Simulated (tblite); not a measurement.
**Frequency calculation of C₂H₁₀BN₂Si₂**

The run: frequency calculation of C₂H₁₀BN₂Si₂, multiplicity 2. Method and program: GFN2-xTB harmonic vibrations, gas phase (tblite 0.8.0).

It belongs to a series of runs on one base structure; here: H removed from Si.

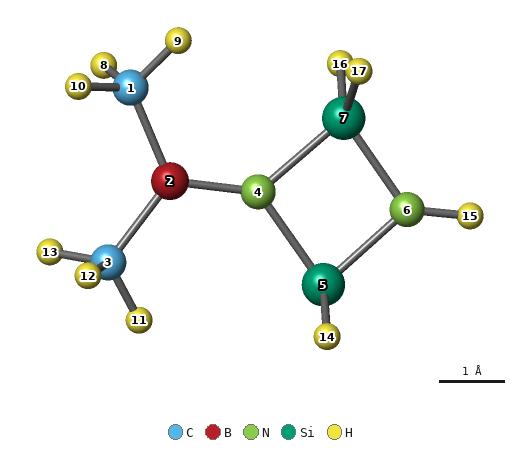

Fig. 1: The structure as given in the input (ball-and-stick view, seen on its broad side; atoms are numbered from 1 in the order of the input). Bond lengths as drawn: B–C 1.59 Å, B–N 1.40 Å, C–H 1.09 Å, H–N 1.00 Å, H–Si 1.46 to 1.47 Å and N–Si 1.74 to 1.78 Å.

Key numbers

| quantity | value |
| --- | --- |
| outcome | converged |
| total energy | −543.1039 eV |
| zero-point energy | 76.8880 kcal/mol |
| hardware | 1 CPU thread, shared host |
| wall time | 0.6 s |
| peak memory | 0.18 GiB |

Input
```
{"job": {"kind": "ir", "xc": "GFN2-xTB", "basis": "xTB"}, "charge": 0, "multiplicity": 2}
C     -1.309470     1.102511     1.223931
B     -0.896940     0.091299     0.067110
C     -2.027399    -0.710176    -0.713464
N      0.447005    -0.092890    -0.260602
Si     1.259501    -1.143779    -1.443609
N      2.716792    -0.436251    -0.772678
Si     1.932167     0.620410     0.363299
H     -1.623407     2.052742     0.792347
H     -0.488008     1.318275     1.903918
H     -2.148860     0.736968     1.812009
H     -1.659227    -1.168700    -1.629985
H     -2.422760    -1.509638    -0.087706
H     -2.873509    -0.075903    -0.970351
H      1.137080    -2.568270    -1.098472
H      3.683474    -0.519895    -1.029964
H      2.062968     2.045283     0.079686
H      2.203595     0.270043     1.754619
```

The first line tells a small driver script what to run in tblite; the rest is the geometry in Å.

Launched with:
```bash
OMP_NUM_THREADS=1 python <driver script> task.json out
```

Output
```
mode    cm-1     km/mol
  1      32.0      0.90
  2      66.2      0.58
  3      79.2      0.01
  4     113.0      1.94
  5     139.4      0.06
  6     203.5     17.58
  7     249.3      2.47
  8     349.5      2.18
  9     373.8     62.40
 10     386.6      4.55
 11     412.3     15.32
 12     475.2      4.19
 13     484.8      8.18
 14     520.9      6.41
 15     536.6     62.43
 16     584.4    132.16
 17     619.5    113.40
 18     745.6     94.42
 19     759.0      3.30
 20     784.5    237.37
 21     809.6     66.35
 22     819.5     67.53
 23     848.6     41.71
 24     872.7    182.76
 25     897.7    119.96
 26     975.0      4.43
 27    1069.7    136.85
 28    1135.5    179.79
 29    1383.3     49.77
 30    1384.3    396.18
 31    1391.9    161.96
 32    1500.2      0.37
 33    1500.6      0.27
 34    1505.5      0.48
 35    1508.5      3.53
 36    2119.1    341.87
 37    2257.2    512.53
 38    2293.6    246.52
 39    2999.0     18.01
 40    3003.2     66.78
 41    3010.0     61.86
 42    3020.3     43.63
 43    3025.2     64.45
 44    3027.2     30.62
 45    3511.2      7.01
```

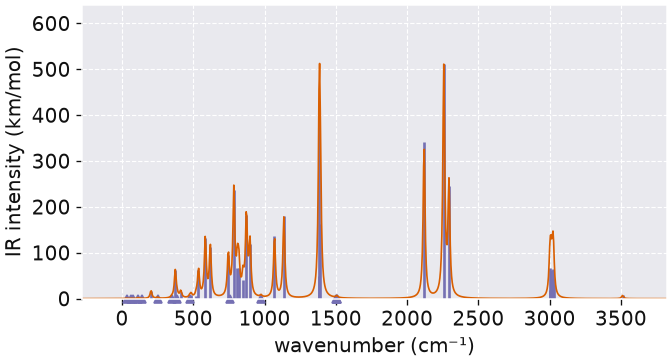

Fig. 2: Harmonic infrared spectrum, unscaled: sticks (degenerate modes added up, dark ones marked on the axis) with a Lorentzian envelope of 16 cm⁻¹ full width, scaled to the tallest stick. 45 modes from 32 to 3511 cm⁻¹, none imaginary. The strongest line is at 2257 cm⁻¹ (513 km/mol).

Hardware: one thread of Arm Neoverse V2. The machine was shared with other jobs.
